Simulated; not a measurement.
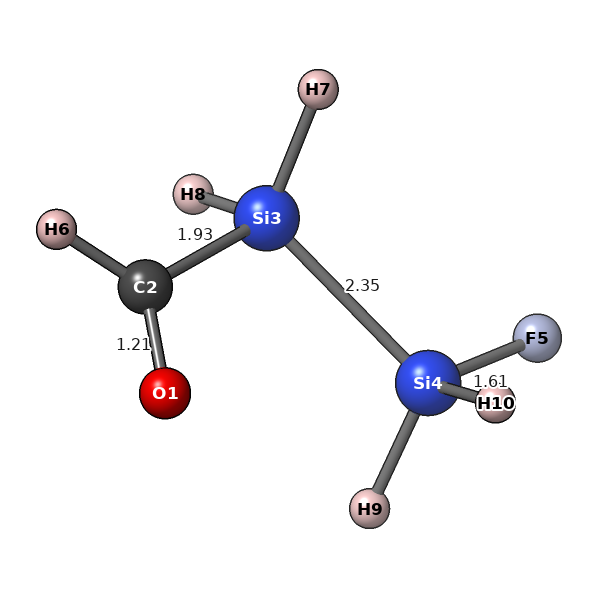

The numbers beside the sticks are distances in Å. Sticks don't show bond order. Computed geometry: PBE0-D4/def2-TZVP optimisation. No frequency run is at hand to confirm it as a minimum.

Which of the marked bonds are single, double, triple or aromatic?

O1–C2 double; C2–Si3 single; Si3–Si4 single; Si4–F5 single.

Give the structure as SMILES.

O=C[SiH2][SiH2]F

Cost: the PBE0-D4/def2-TZVP relaxation behind this (10 atoms in its input) took 33 s of wall time on 4 threads of Arm Neoverse V1. The host was shared, and the program was a development build.
